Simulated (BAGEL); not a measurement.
**SiNHClF2 (SMILES [NH][Si](F)(F)Cl): ROHF/cc-pVDZ (density fitting with qzvpp-jkfit)**

What is the vertical doublet–quartet gap of SiNHClF2 at ROHF/cc-pVDZ (density fitting with qzvpp-jkfit)? 

The calculation is run with BAGEL 1.2.2.

2 further runs of the same task are left out: 2 that didn't finish.

## (1) The system as given

The species is SiNHClF2 (6 atoms), meant as a doublet with charge 0. SMILES: `[NH][Si](F)(F)Cl`. Geometry: relaxed at PBE0-D4/def2-TZVP. This is one conformer, not always the lowest.

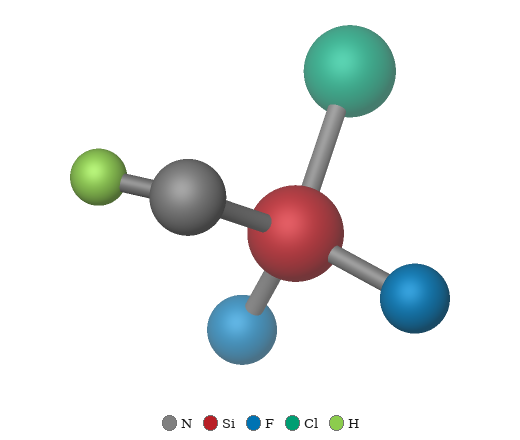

The structure, seen from a chosen angle (nitrogen grey, silicon red, fluorine blue, chlorine teal, hydrogen green).

## (2) A single-point energy at ROHF/cc-pVDZ (density fitting with qzvpp-jkfit)

input.json

```json
{ "bagel" : [

{
  "title" : "molecule",
  "basis" : "cc-pvdz.json",
  "df_basis" : "qzvpp-jkfit",
  "angstrom" : true,
  "geometry" : [
    { "atom" : "N", "xyz" : [       0.109700,       0.566300,       1.248600 ] },
    { "atom" : "Si", "xyz" : [       0.180200,      -0.228500,      -0.277000 ] },
    { "atom" : "F", "xyz" : [      -0.800000,      -1.460700,      -0.382700 ] },
    { "atom" : "F", "xyz" : [       1.631800,      -0.788700,      -0.495900 ] },
    { "atom" : "Cl", "xyz" : [      -0.242400,       1.107700,      -1.728900 ] },
    { "atom" : "H", "xyz" : [      -0.837300,       0.739800,       1.589700 ] }
  ]
},

{ "title" : "rohf", "nopen" : 1 },

{ "title" : "print", "file" : "orbitals.molden", "orbitals" : true }

]}
```

The basis set cc-pVDZ is read from a file made from the Basis Set Exchange's data (not shown).

Started as:

```console
$ BAGEL_NUM_THREADS=1 BAGEL input.json > input.out
```

Log:

```text
* using 1 threads per process

  ===============================================================
  ===============================================================

  *** Geometry ***

  { "atom" : "N", "xyz" : [      0.207303,      1.070152,      2.359512 ] },
  { "atom" : "Si", "xyz" : [      0.340529,     -0.431802,     -0.523454 ] },
  { "atom" : "F", "xyz" : [     -1.511781,     -2.760323,     -0.723198 ] },
  { "atom" : "F", "xyz" : [      3.083655,     -1.490427,     -0.937115 ] },
  { "atom" : "Cl", "xyz" : [     -0.458070,      2.093250,     -3.267147 ] },
  { "atom" : "H", "xyz" : [     -1.582268,      1.398019,      3.004098 ] },

  Number of auxiliary basis functions:      505

  Since a DF basis is specified, we compute 2- and 3-index integrals:
    o Being stored without compression. Storage requirement is 0.028 GB

  Number of basis functions:       83
  Number of electrons      :       57

    * METHOD: MOLECULE                             0.22

  *** Open-shell HF ***

  === Nuclear Repulsion ===
   306.7587697514

      * DIIS with orbital gradients will be used.

  === ROHF iteration (cc-pvdz.json) ===
      0      -1002.24441147          0.03021184           0.14
      1      -1002.41756905          0.01870143           0.14
      2      -1002.47190102          0.01064270           0.14
      3      -1002.49786151          0.00102452           0.14
      4      -1002.49837673          0.00049078           0.15
      5      -1002.49854844          0.00031435           0.14
      6      -1002.49868493          0.00023722           0.14
      7      -1002.49878533          0.00019094           0.14
      8      -1002.49889110          0.00014033           0.14
      9      -1002.49896138          0.00008772           0.14
     10      -1002.49898682          0.00004652           0.14
     11      -1002.49899264          0.00001730           0.14
     12      -1002.49899320          0.00000697           0.14
     13      -1002.49899331          0.00000355           0.14
     14      -1002.49899329          0.00000239           0.14
     15      -1002.49899330          0.00000179           0.14
     16      -1002.49899331          0.00000124           0.14
     17      -1002.49899331          0.00000066           0.14
     18      -1002.49899332          0.00000048           0.14
     19      -1002.49899332          0.00000038           0.14
     20      -1002.49899332          0.00000020           0.14
     21      -1002.49899332          0.00000007           0.15
     22      -1002.49899332          0.00000003           0.14
     23      -1002.49899332          0.00000001           0.14
     24      -1002.49899332          0.00000001           0.14
    * SCF iteration converged.

    * S^2 (ROHF) is 0.7500

    * Permanent dipole moment:
           (    0.669012,    -0.311511,    -0.370945) a.u.

    * METHOD: ROHF                                 3.61

    * METHOD: PRINT                                0.01

  ===============================================================
```

It took 4.2 s on 1 thread of Arm Neoverse V2, shared host; peak memory 0.12 GiB.

## (3) The quartet at the same level

input.json: that of step 2 with these lines changed.

```diff
@@ -17,3 +17,3 @@
 
-{ "title" : "rohf", "nopen" : 1 },
+{ "title" : "rohf", "charge" : 0, "nopen" : 3 },
```

The basis set cc-pVDZ is read from a file made from the Basis Set Exchange's data (not shown).

Started as:

```console
$ BAGEL_NUM_THREADS=1 BAGEL input.json > input.out
```

Log:

```text
* using 1 threads per process

  ===============================================================
  ===============================================================

  *** Geometry ***

  { "atom" : "N", "xyz" : [      0.207303,      1.070152,      2.359512 ] },
  { "atom" : "Si", "xyz" : [      0.340529,     -0.431802,     -0.523454 ] },
  { "atom" : "F", "xyz" : [     -1.511781,     -2.760323,     -0.723198 ] },
  { "atom" : "F", "xyz" : [      3.083655,     -1.490427,     -0.937115 ] },
  { "atom" : "Cl", "xyz" : [     -0.458070,      2.093250,     -3.267147 ] },
  { "atom" : "H", "xyz" : [     -1.582268,      1.398019,      3.004098 ] },

  Number of auxiliary basis functions:      505

  Since a DF basis is specified, we compute 2- and 3-index integrals:
    o Being stored without compression. Storage requirement is 0.028 GB

  Number of basis functions:       83
  Number of electrons      :       57

    * METHOD: MOLECULE                             0.21

  *** Open-shell HF ***

  === Nuclear Repulsion ===
   306.7587697514

      * DIIS with orbital gradients will be used.

  === ROHF iteration (cc-pvdz.json) ===
      0      -1001.90800506          0.02846472           0.14
      1      -1002.07942340          0.02083780           0.13
      2      -1002.15437298          0.01255631           0.14
      3      -1002.20041950          0.00248425           0.14
      4      -1002.21313764          0.00158567           0.15
      5      -1002.21876261          0.00099225           0.13
      6      -1002.22198349          0.00079371           0.13
      7      -1002.22374043          0.00044505           0.13
      8      -1002.22470421          0.00023881           0.13
      9      -1002.22492950          0.00020246           0.13
     10      -1002.22503050          0.00009615           0.13
     11      -1002.22507875          0.00005814           0.14
     12      -1002.22508408          0.00002550           0.13
     13      -1002.22509345          0.00000728           0.13
     14      -1002.22509875          0.00000275           0.13
     15      -1002.22509885          0.00000152           0.13
     16      -1002.22509884          0.00000083           0.13
     17      -1002.22509882          0.00000033           0.13
     18      -1002.22509892          0.00000021           0.14
     19      -1002.22509894          0.00000015           0.13
     20      -1002.22509895          0.00000008           0.13
     21      -1002.22509895          0.00000003           0.14
     22      -1002.22509894          0.00000001           0.14
     23      -1002.22509894          0.00000001           0.14
    * SCF iteration converged.

    * S^2 (ROHF) is 3.7500

    * Permanent dipole moment:
           (   -0.899667,    -0.141981,     0.199558) a.u.

    * METHOD: ROHF                                 3.40

    * METHOD: PRINT                                0.01

  ===============================================================
```

Wall time 3.9 s (1 thread of Arm Neoverse V2, shared host); peak memory 0.12 GiB.

## (4) Results

Level: ROHF/cc-pVDZ (density fitting with qzvpp-jkfit).

| quantity | value |
| --- | --- |
| doublet: total energy | -1002.49899 Eh |
| doublet: dipole moment | 2.10 D |
| doublet: ⟨S²⟩ | 0.750 |
| quartet: total energy | -1002.22510 Eh |
| quartet: dipole moment | 2.37 D |
| quartet: ⟨S²⟩ | 3.750 |
| vertical energy of the quartet above the doublet | 7.453 eV |

At this shape the quartet lies 7.45 eV (172 kcal/mol) above the doublet.
